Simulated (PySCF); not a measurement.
```json
{"atom": "C", "x (Å)": "-0.3938", "y (Å)": "1.1261", "z (Å)": "0.0134"}
{"atom": "C", "x (Å)": "-1.2764", "y (Å)": "0.0651", "z (Å)": "-0.1730"}
{"atom": "C", "x (Å)": "-0.7609", "y (Å)": "-1.2314", "z (Å)": "-0.1857"}
{"atom": "N", "x (Å)": "0.5307", "y (Å)": "-1.5100", "z (Å)": "-0.0290"}
{"atom": "C", "x (Å)": "1.3670", "y (Å)": "-0.4905", "z (Å)": "0.1487"}
{"atom": "C", "x (Å)": "0.9600", "y (Å)": "0.8438", "z (Å)": "0.1783"}
{"atom": "H", "x (Å)": "-0.7554", "y (Å)": "2.1574", "z (Å)": "0.0301"}
{"atom": "H", "x (Å)": "-2.3470", "y (Å)": "0.2348", "z (Å)": "-0.3069"}
{"atom": "H", "x (Å)": "-1.4306", "y (Å)": "-2.0874", "z (Å)": "-0.3306"}
{"atom": "H", "x (Å)": "2.4260", "y (Å)": "-0.7449", "z (Å)": "0.2757"}
{"atom": "H", "x (Å)": "1.6915", "y (Å)": "1.6409", "z (Å)": "0.3279"}
```

Geometry: PBE0-D3(BJ)/def2-SVP.

The calculation used DFT single point, gas phase, functional PBE0 (PySCF 2.14.0, density-fitted response routines).

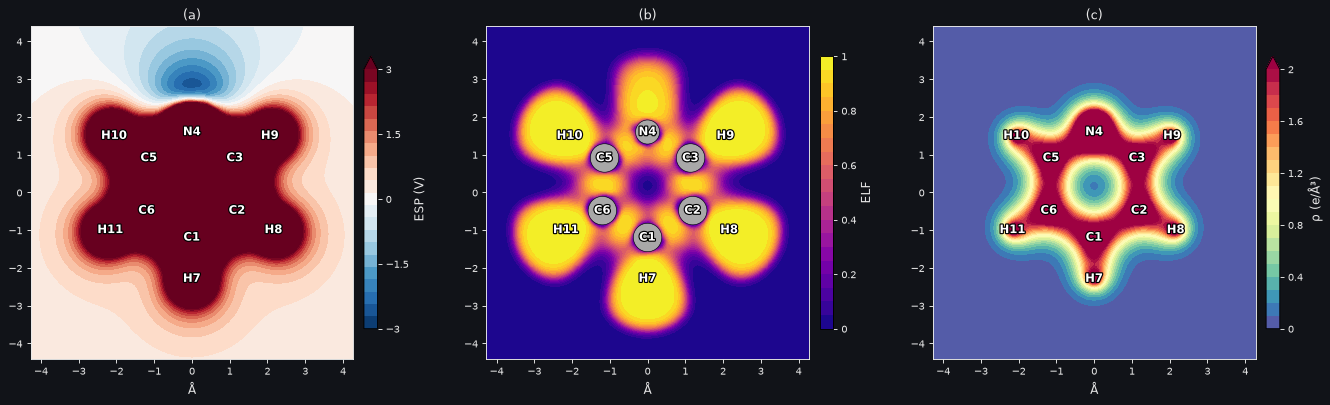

C5H5N (SMILES c1ccncc1). (a) molecular electrostatic potential; (b) electron localisation function; (c) electron density on the molecular plane. Grey discs cover the atomic cores in the ELF map.

Read the bonding off the picture.

- The section cuts through C, N and H sites.
- C–N (1.33 Å): ρ is about 2.5 e/Å³ halfway; the ELF peaks at about 0.90 between the atoms, as expected for a covalent bond.
- C–C (1.39 Å): the density is about 2.1 e/Å³ at the midpoint; the ELF peaks at about 0.95 between the atoms: a covalent bond.
- C–H (1.09 Å): ρ at the midpoint is about 2 e/Å³; the ELF climbs to about 1 towards the hydrogen, as it does in any bond to H; a covalent bond by its length.
- The ELF also peaks beside N4, away from the bonds: lone-pair regions.
- Outside the dense part of the molecule the potential is most negative (−2.6 V) near N4.

Timing: the PySCF run behind this (11 atoms in its input) needed 13 s of wall time on one thread of Arm Neoverse V1, with a peak memory of 0.65 GiB. The host was shared with other jobs.
